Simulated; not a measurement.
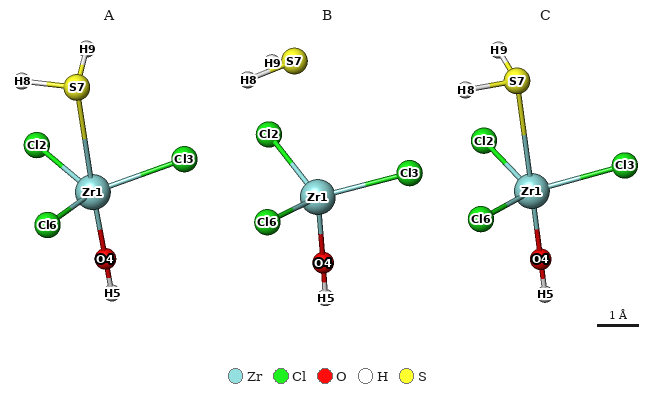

3 geometries from one relaxation of ZrH3SOCl3, in shuffled order. The picture is a ball-and-stick view, seen from a free direction.

The run was meant to prepare an end point of a later path (reaction) calculation, from a guessed geometry; whether the relaxed structure still is that end point isn't judged here.

These are results of RKS BLYP/def2-SVP, not measurements. Settings: no spin polarisation; force threshold 0.03 eV/Å; at most 50 steps.

> Put them in the order of the run, from the start to the converged end.

B, C, A. They are steps 0, 9, 21, at +4.00 kcal/mol, +0.46 kcal/mol relative to the last. The largest move after the best rigid fit is that of H9, 0.95 Å. By element the largest moves are H 0.95 Å, S 0.65 Å, Cl 0.43 Å, Zr 0.21 Å, O 0.15 Å. Near-neighbour distances that change, for instance: Zr1–S7 3.746 → 3.068 Å, Zr1–Cl2 2.490 → 2.398 Å, Zr1–Cl3 2.373 → 2.398 Å, Zr1–Cl6 2.376 → 2.398 Å. New bonds form, among them: Zr1–S7 (3.75 → 3.07 Å). Among the angles between lasting bonds that change: Cl3–Zr1–Cl6 113.8° → 118.2°, Cl3–Zr1–O4 104.2° → 100.5°, O4–Zr1–Cl6 103.9° → 100.5°. Over 17 accepted moves (21 points after the start) the energy falls by 4.00 kcal/mol. The largest force component goes from 0.93 to 0.0039 eV/Å. The line search rejected the trial steps at points 5, 8, 12, 16 of the run, counted from 0. The forces were under the threshold at step 7 (counted from 0), but the run went on from there.

Limits of the set-up: the start holds two separate molecules, 2.6 Å apart at their closest, whose relative position is a soft coordinate and is computed without a dispersion correction.

Cost: the BLYP/def2-SVP relaxation behind this (9 atoms in its input) needed 50 s of wall time on 4 threads of Arm Neoverse V1, with a peak memory of 0.21 GiB. Command: `dft run input.yaml --threads 4 --pin off --max-ram 5120MiB --backend cpu --events-out ev --progress --plain --runs-dir out`. The host was shared with other jobs. The program was a development build.
